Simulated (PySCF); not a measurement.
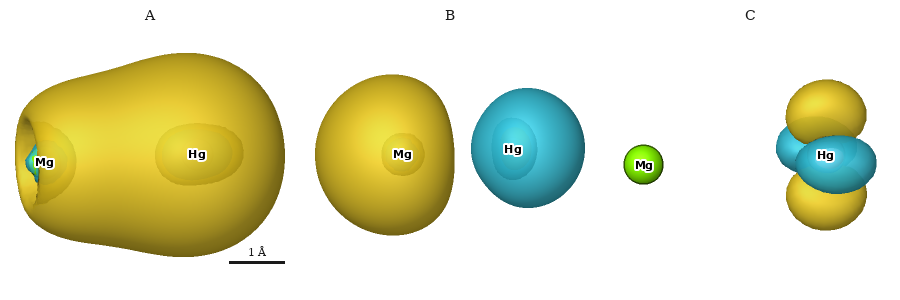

MgHg (charge +1, doublet). Three frontier α-spin orbitals, each drawn at the value that holds 80 % of its norm (yellow and cyan are the two phases), in no order; of a degenerate pair one member is drawn.

Core potentials replace the inner electrons of Hg.

Level of theory: PBE0/def2-SVPD, non-relativistic Hamiltonian with scalar-relativistic core potentials where named, at a bond length of 2.888 Å (PySCF 2.14.0).

Q: Name the orbitals and rank them from lowest to highest energy.

A: Orbital C: δ, occupied in this spin, −17.36 eV; almost wholly on Hg.
Orbital A: σ, occupied in this spin, −13.75 eV; mainly on Hg (70 %).
Orbital B: σ, occupied in this spin, −10.95 eV; mainly on Mg (75 %).
